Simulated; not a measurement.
Single-point calculation of AgAs

System: AgAs (P6₃/mmc, 4 atoms in the cell).
Method: DFT, PBE, plane waves, PAW, no spin polarisation.

The structure was made by swapping elements on the sites of another compound; it need not be a known phase. Figures and captions count atoms from 1; the log counts them from 0 in places.

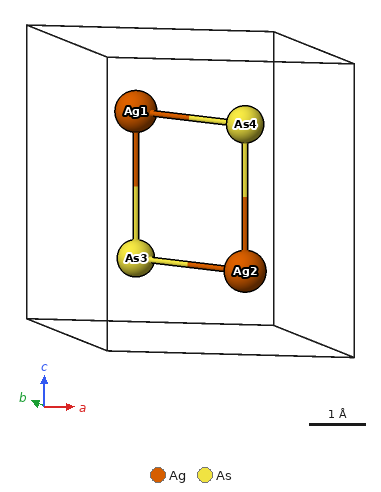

Fig. 1: The structure (ball-and-stick view of the cell of the calculation, seen slightly off an axis; atoms are numbered from 1 in the order of the input).

## The input
```yaml
crystal:
  lattice:
    - [4.5500136278, 0.0, 0.0]
    - [-2.2750068139, 3.9404273893, 0.0]
    - [0.0, 0.0, 5.3555150053]
  atoms:
    - { symbol: Ag, position: [0.3333333333, 0.6666666667, 0.75] }
    - { symbol: Ag, position: [0.6666666667, 0.3333333333, 0.25] }
    - { symbol: As, position: [0.3333333333, 0.6666666667, 0.25] }
    - { symbol: As, position: [0.6666666667, 0.3333333333, 0.75] }
basis:
  ecutwfc: 420
kpoints:
  mp_grid: { grid: [12, 12, 10] }
hamiltonian:
  xc: pbe
scf:
  occupations: { method: tetrahedron_uncorrected }
output:
  forces: true
  eigenvalues: true
  stress: true
```

Machine: 1 thread of Intel Xeon (Granite Rapids), 192 GiB of memory available, shared host.

Command:
```bash
dft run input.yaml --threads 1 --pin off --max-ram 2560MiB --backend cpu --events-out ev --progress --plain --runs-dir out
```

## Output
```
Engine: dft, x86_64-unknown-linux-gnu
Pseudopotentials: kind: paw
Pseudopotential: Ag, paw, valence charge 19, recommended cutoff 420 eV (normal), Ag.paw
Pseudopotential: As, paw, valence charge 15, recommended cutoff 420 eV (normal), As.paw
Functional definition: PBE
  parameter kappa = 0.804
  parameter beta = 0.06672455060314922
  exchange = pbe_x(kappa = kappa, mu = beta*pi^2/3)
  correlation = pbe_c(beta = beta)
Crystal: 4 atoms, lattice volume = 96.019 Å³
Basis set: ecut = 420 eV, 1859 PW (Γ), exchange–correlation on 64×64×72 points (8 copies of the dense FFT grid, shifted against one another)
Bands: 41, of which v1, the nominal top of the filled ones, is band 34 counted from 1 (33 counted from 0)
Symmetry: 24 space group operations
Space group: P63/mmc (ITA 194), of the structure as read, at distance tolerance 4.6e-5 Å
k-points: 114 of 1440
Non-local potential: Ag, projectors of the file, l = 0: 3, l = 1: 2, l = 2: 2, l = 3: 1
Non-local potential: As, projectors of the file, l = 0: 2, l = 1: 2, l = 2: 3, l = 3: 1
PAW form: soft (Blöchl's): semilocal exchange-correlation on the pseudo side does not see the compensation charge
PAW one-centre angular grid: Ag, 590 points (default); XC on 64 Gauss nodes
PAW one-centre angular grid: As, 590 points (default); XC on 64 Gauss nodes
Initial density: superposition of atomic densities (neutral atoms: chi_scale 0, normalization atom), corrected by the library's trained network
Initial wavefunctions: pseudopotential atomic-orbital guess
Functional: x = pbe(κ = 0.804, μ = 0.2195149727645171), c = pbe(β = 0.06672455060314922)
SCF iter   1: F=—  HF=-24891.918346 eV  |F-HF|=—  |Δ(HF+E_count)|=         —  Δρ=2.16e-3  dr2=5.26e-3  ethr=1.77e-3  ⟨swp⟩=6.2  Hψ=16150  notcnv=0
preconditioner: auto → Kerker (q_TF=auto, 2.576 Å⁻¹)  [metal: no gap  n_scr=22 (ndim 8)  ℏωp=21.4 eV  f_vac=0.140]
SCF iter   2: F=—  HF=-24891.920058 eV  |F-HF|=—  |Δ(HF+E_count)|=   1.71e-3  Δρ=8.60e-4  dr2=4.91e-4  ethr=7.73e-6  ⟨swp⟩=2.6  Hψ=8080  notcnv=0  defer=216
SCF iter   3: F=—  HF=-24891.921115 eV  |F-HF|=—  |Δ(HF+E_count)|=   1.06e-3  Δρ=4.49e-4  dr2=1.48e-4  ethr=7.22e-7  ⟨swp⟩=2.9  Hψ=7034  notcnv=0  defer=216
SCF iter   4: F=—  HF=-24891.921765 eV  |F-HF|=—  |Δ(HF+E_count)|=   6.50e-4  Δρ=9.44e-5  dr2=7.22e-6  ethr=2.18e-7  ⟨swp⟩=3.2  Hψ=7343  notcnv=0  defer=216
SCF iter   5: F=—  HF=-24891.921760 eV  |F-HF|=—  |Δ(HF+E_count)|=   5.07e-6  Δρ=2.60e-5  dr2=4.99e-7  ethr=1.06e-8  ⟨swp⟩=3.2  Hψ=8523  notcnv=0  defer=216
SCF iter   6: F=—  HF=-24891.921764 eV  |F-HF|=—  |Δ(HF+E_count)|=   4.09e-6  Δρ=1.43e-5  dr2=1.50e-7  ethr=1.47e-10  ⟨swp⟩=7.1  Hψ=18417  notcnv=0
SCF iter   7: F=-24891.921764 eV  HF=-24891.921764 eV  |F-HF|=1.34e-8  |Δ(HF+E_count)|=   5.57e-7  Δρ=2.24e-6  dr2=4.25e-9  ethr=1.47e-10  ⟨swp⟩=4.3  Hψ=14981  notcnv=0
SCF 1 converged in 7 iterations: F = -24891.921764 eV  dr2 = 4.25e-9
  greatest PAW one-centre occupation: 1.000 electrons in one spin orbital (limit 2), on the Ag atom at site 1 (counted from 0), in its partial waves of l = 0
SCF converged after 7 iterations
Free energy (F): -24891.921764 eV
Harris-Foulkes:  -24891.921764 eV  (|F-HF|=1.34e-8)
Internal energy: -24891.921651 eV  (E = F + TS)
E sigma→0 (E₀):  -24891.921764 eV
Entropy (-TS):   -0.000113 eV (-0.028 meV/atom)
Fermi energy:    9.679742 eV
--- Per-component energies (eV) ---
  E_band       = -1240.653729
  E_kinetic    = 1255.968820
  E_local      = -9948.154780  (includes V_loc(G=0)·N_el)
  E_nonlocal   = -1182.439890
  E_hartree    = 4807.639746
  E_xc         = -526.224417
  E_vxc        = -625.603101  (∫ρ·V_xc dr)
  E_paw        = -11472.320292  (= ΣΔE_a)
  E_vpaw       = -355.704744  (= ΣTr[D̂ρ^β])
  E_aug_tail   = 0.000656  (compensation charges beyond the density's cutoff)
  E_ewald      = -7826.391495
  E_smearing   = -0.000113  (= −TS)
  E_closure    = 0.000000  (closes the sum)
  Σ components = -24891.921764   (vs F -24891.921764, Δ=0.00e0)
--- Forces (eV/Å), atoms counted from 1 ---
  atom   1  Ag     0.00000000    -0.00000000     0.00000000
  atom   2  Ag     0.00000000     0.00000000     0.00000000
  atom   3  As     0.00000000    -0.00000000     0.00000000
  atom   4  As     0.00000000     0.00000000     0.00000000
  max |Σ_I F_I| component: 3.93e-17 eV/Å
--- Stress (GPa, compression-positive) ---
        0.036335      -0.000000      -0.000000
       -0.000000       0.036335      -0.000000
       -0.000000      -0.000000       0.188015
  P = ⅓ Tr σ = 0.0869 GPa (0.869 kbar)
--- Band table (eV; the first three rows and the last of 114) ---
  k-point 0: bands = ["-82.4353", "-82.4350", "-45.9437", "-45.9396", "-45.8882", "-45.8882", "-45.8865", "-45.8865", "-25.9574", "-25.9570", "-25.9406", "-25.9406", "-25.9378", "-25.9378", "-25.9183", "-25.9183", "-25.9181", "-25.9181", "-2.0585", "-0.6410", "4.4845", "4.4845", "4.5951", "4.5951", "5.0416", "5.0416", "5.0791", "5.5308", "5.5308", "5.9746", "6.5289", "9.4494", "9.4494", "10.2792", "11.1572", "11.2484", "11.2484", "12.4845", "15.2631", "15.2631", "17.7042"]
  k-point 1: bands = ["-82.4352", "-82.4350", "-45.9436", "-45.9397", "-45.8881", "-45.8881", "-45.8865", "-45.8865", "-25.9573", "-25.9570", "-25.9406", "-25.9406", "-25.9379", "-25.9379", "-25.9183", "-25.9183", "-25.9181", "-25.9181", "-2.0178", "-0.6574", "4.4719", "4.4719", "4.5639", "4.5639", "5.0181", "5.0806", "5.0806", "5.4571", "5.5323", "5.5323", "7.0886", "9.5026", "9.5026", "10.0630", "11.2302", "11.2302", "11.2780", "12.8484", "15.1920", "15.1920", "17.4168"]
  k-point 2: bands = ["-82.4352", "-82.4350", "-45.9433", "-45.9400", "-45.8880", "-45.8880", "-45.8866", "-45.8866", "-25.9570", "-25.9567", "-25.9404", "-25.9404", "-25.9381", "-25.9381", "-25.9183", "-25.9183", "-25.9181", "-25.9181", "-1.8990", "-0.7140", "4.4400", "4.4400", "4.4979", "4.4979", "4.8497", "4.8643", "5.1694", "5.1694", "5.5324", "5.5324", "7.7784", "9.6566", "9.6566", "9.6717", "11.1644", "11.1644", "11.6765", "13.6471", "15.0477", "15.0477", "16.8288"]
  k-point 113: bands = ["-82.4351", "-82.4351", "-45.9418", "-45.9418", "-45.8875", "-45.8875", "-45.8874", "-45.8874", "-25.9560", "-25.9560", "-25.9392", "-25.9392", "-25.9391", "-25.9391", "-25.9186", "-25.9186", "-25.9186", "-25.9186", "-0.7958", "-0.7958", "3.9899", "3.9899", "4.6770", "4.6770", "4.8538", "4.8538", "5.2115", "5.2115", "5.7103", "5.7103", "6.4928", "6.4928", "7.9068", "7.9068", "11.9870", "11.9870", "15.5576", "15.5576", "17.1476", "17.1476", "17.5475"]
```

## Key numbers

```csv
quantity,value
outcome,converged
space group (tolerance 0.01 Å),P6₃/mmc (194)
electrons treated,68
free energy,−24891.9218 eV
Fermi energy,9.680 eV
gap on the k-point mesh,none (metallic)
pressure,0.09 GPa
largest force (length of the vector),under 0.001 eV/Å
wall time,9.8 s
peak memory,0.59 GiB
```

## Notes

Settings chosen away from the usual ones: scf.occupations.width removed; scf.occupations.method set to tetrahedron_uncorrected (from gaussian).
